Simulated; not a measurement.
## Energy and gradient calculation, with input and output: CH₄Ga

System: CH₄Ga, multiplicity 2, SMILES [CH3][GaH].
Method: CCSD(T)/6-31G**, UHF.

The geometry comes from this level: PBE0-D4/def2-TZVP. Figures and captions count atoms from 1; the log counts them from 0 in places.

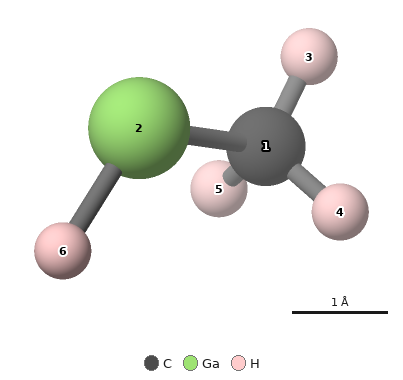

The input geometry (ball-and-stick view, seen at a tilt; atoms are numbered from 1 in the order of the input). Sticks mark near contacts. Bond lengths as drawn: C–Ga 1.99 Å, C–H 1.09 Å and Ga–H 1.60 Å.

The input:
```yaml
crystal:
  periodic: [false, false, false]
  atoms:
    - {symbol: C, position_ang: [-0.029300, -0.418300, -0.518000]}
    - {symbol: Ga, position_ang: [0.685700, 0.372600, 1.162100]}
    - {symbol: H, position_ang: [0.574700, -1.243100, -0.892900]}
    - {symbol: H, position_ang: [-1.046400, -0.775600, -0.328700]}
    - {symbol: H, position_ang: [-0.085700, 0.364700, -1.280300]}
    - {symbol: H, position_ang: [-0.056900, 1.635600, 1.811600]}
basis:
  gaussian: {orbitals: 6-31G_st__st_-spherical.json}
output: {forces: true, orbitals: {seedname: orbitals}}
correlation: {method: ccsd_t, frozen_orbitals: {C: 1, Ga: 9, H: 0}}
magnetization: {spin_polarized: true, initial_magnetization: 1}
accuracy: high
scf: {omitted_lower_state_checks: [cluster_reference, increment]}
```

Hardware: 1 thread of Arm Neoverse V1, 24 GiB of memory available, shared host.

Launched with:
```bash
dft run input.yaml --threads 1 --pin off --max-ram 2610MiB --events-out events.jsonl --progress --plain --runs-dir runs
```

What the program printed:
```
Functional definition: HF
  name "HF"
  exchange = exact_x
  correlation = 0
these checks for a lower state are left out or cut short: cluster_reference, increment
1436 factors; integrals over basis functions are off by at most 4.4e-9 eV
mean field evaluation 1: about -53417.5825 eV, gradient 1.5e1 eV
mean field evaluation 2: about -53417.6153 eV, gradient 1.5e1 eV
mean field evaluation 4: about -53419.2278 eV, gradient 1.9e0 eV
mean field evaluation 8: about -53419.2922 eV, gradient 3.7e-1 eV
mean field evaluation 16: about -53419.2962 eV, gradient 1.9e-8 eV
mean field -53419.29622626 eV, -1963.1229274156 hartree, gradient 4.9e-8 eV, S^2 0.754831; 0 other end points of the search recorded, 0 dependent functions left out
10 core orbitals not correlated: weight in the atoms' cores, before any rotation towards them, 1.000 or more for the frozen orbitals, at most 0.000 for the correlated occupied ones
reference -53419.29622626 eV, -1963.1229274156 hartree; 11, 10 occupied and 45, 46 virtual orbitals, 1436 factors
second order -10.38801012 eV of doubles, -0.00000000 eV of singles
cycle   1  -10.19677471 eV  change    1.9e-1 eV  update   8.1e-2
cycle   2  -10.55655874 eV  change   -3.6e-1 eV  update   2.8e-2
cycle   3  -10.62684208 eV  change   -7.0e-2 eV  update   1.3e-2
cycle   4  -10.62341733 eV  change    3.4e-3 eV  update   3.8e-3
cycle   5  -10.62426136 eV  change   -8.4e-4 eV  update   1.5e-3
cycle   6  -10.62440330 eV  change   -1.4e-4 eV  update   6.0e-4
cycle   7  -10.62427313 eV  change    1.3e-4 eV  update   2.3e-4
cycle   8  -10.62432269 eV  change   -5.0e-5 eV  update   8.2e-5
cycle   9  -10.62434926 eV  change   -2.7e-5 eV  update   2.8e-5
cycle  10  -10.62433227 eV  change    1.7e-5 eV  update   1.1e-5
cycle  11  -10.62434102 eV  change   -8.7e-6 eV  update   4.3e-6
cycle  12  -10.62434079 eV  change    2.3e-7 eV  update   1.6e-6
cycle  13  -10.62434068 eV  change    1.0e-7 eV  update   7.2e-7
cycle  14  -10.62434043 eV  change    2.6e-7 eV  update   4.4e-7
cycle  15  -10.62434014 eV  change    2.8e-7 eV  update   2.7e-7
cycle  16  -10.62434014 eV  change   8.8e-11 eV  update   1.4e-7
cycle  17  -10.62434019 eV  change   -4.3e-8 eV  update   7.5e-8
cycle  18  -10.62434019 eV  change   -1.0e-9 eV  update   4.4e-8
cycle  19  -10.62434022 eV  change   -3.3e-8 eV  update   2.9e-8
cycle  20  -10.62434015 eV  change    6.9e-8 eV  update   7.3e-8
cycle  21  -10.62434018 eV  change   -3.1e-8 eV  update   2.2e-8
cycle  22  -10.62434018 eV  change   -2.0e-9 eV  update   8.2e-9
cycle  23  -10.62434019 eV  change   -2.5e-9 eV  update   3.8e-9
cycle  24  -10.62434019 eV  change   1.9e-10 eV  update   1.5e-9
perturbative correction -0.25188077 eV, -0.0092564476 hartree
the calculation of the forces begins
Total energy: -53430.17244722 eV, -1963.5226211637 hartree
Atom 0 at    -0.029300    -0.418300    -0.518000 Å, force    -0.073151    -0.041490    -0.124715 eV/Å
Atom 1 at     0.685700     0.372600     1.162100 Å, force     0.039376     0.105914     0.159781 eV/Å
Atom 2 at     0.574700    -1.243100    -0.892900 Å, force    -0.001097     0.000936     0.000624 eV/Å
Atom 3 at    -1.046400    -0.775600    -0.328700 Å, force     0.008681    -0.002842    -0.010322 eV/Å
Atom 4 at    -0.085700     0.364700    -1.280300 Å, force     0.001084    -0.015628    -0.001808 eV/Å
Atom 5 at    -0.056900     1.635600     1.811600 Å, force     0.025106    -0.046889    -0.023560 eV/Å
Dipole moment:    -0.049610    -0.061460    -0.124073 e Å
Checks for a lower state left out: cluster_reference, increment
```

Summary:

| quantity | value |
| --- | --- |
| outcome | converged |
| total energy | −1963.522621 hartree |
| SCF energy | −1963.122927 hartree |
| MP2 energy | −1963.504680 hartree |
| CCSD energy | −1963.513365 hartree |
| correlation energy | −0.399694 hartree |
| (T) correction | −0.009256 hartree |
| basis functions | 66 |
| largest force | 0.196 eV/Å |
| T1 diagnostic | 0.011 |
| ⟨S²⟩ | 0.755 |
| SCF solution under orbital rotations | stable |
| HOMO of the SCF reference (either spin) | −7.69 eV |
| LUMO of the SCF reference (either spin) | 0.96 eV |
| wall time | 85 s |
| peak memory | 0.61 GiB |
